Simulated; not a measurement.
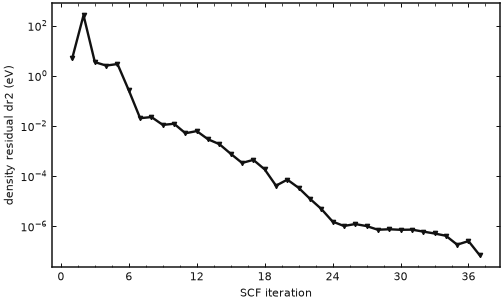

The plot shows the SCF iterations of a calculation: density residual dr2. The starting density is a sum of atomic densities corrected by a trained network.

Yb3Ag3F (slab, 7 atoms in the cell), run with an electronic-structure code.

```
crystal:
  lattice:
    - [3.6660085416, 0.0, 0.0]
    - [0.0, 5.1845189993, 0.0]
    - [0.0, 0.0, 24.1845189993]
  atoms:
    - { symbol: Yb, position: [0.0, 0.5, 0.3514645051] }
    - { symbol: Ag, position: [0.5, 0.0, 0.3514645051] }
    - { symbol: Yb, position: [0.0, 0.0, 0.4547978374] }
    - { symbol: Ag, position: [0.5, 0.5, 0.4568735556] }
    - { symbol: Yb, position: [0.0, 0.5, 0.5623080766] }
    - { symbol: Ag, position: [0.5, 0.0, 0.5562944833] }
    - { symbol: F, position: [0.0, 1.0, 0.6169470804] }
basis:
  ecutwfc: 420
kpoints:
  mp_grid: { grid: [1, 1, 1] }
hamiltonian:
  xc: pbe
scf:
  occupations: { method: gaussian, width: 0.1 }
  max_iter: 75
output:
  forces: true
  eigenvalues: true
efield:
  axis: 3
  dipole_correction: true
  ramp_width: 0.04
```

Command:
```bash
dft run input.yaml --threads 4 --pin off --max-ram 10240MiB --backend cpu --events-out ev --progress --plain --runs-dir out
```

### Was self-consistency reached?

Converged, in 37 iterations. The residual lingers near 7 × 10⁻⁷ from about step 24 to 34 before it falls again.

### What is the residual at the start and at the end?

It starts near 5 and ends near 7 × 10⁻⁸ eV.

### Is anything amiss with this input?

The input holds a fault (one k-point for a small cell). The SCF closed all the same, which doesn't make the results meaningful for the real system.

Timing: the run behind this (7 atoms in its input) took 3.3 s (wall time) on 4 threads of Arm Neoverse V1, with a peak memory of 0.51 GiB. The host was shared, so the time is rough. The program was a development build.
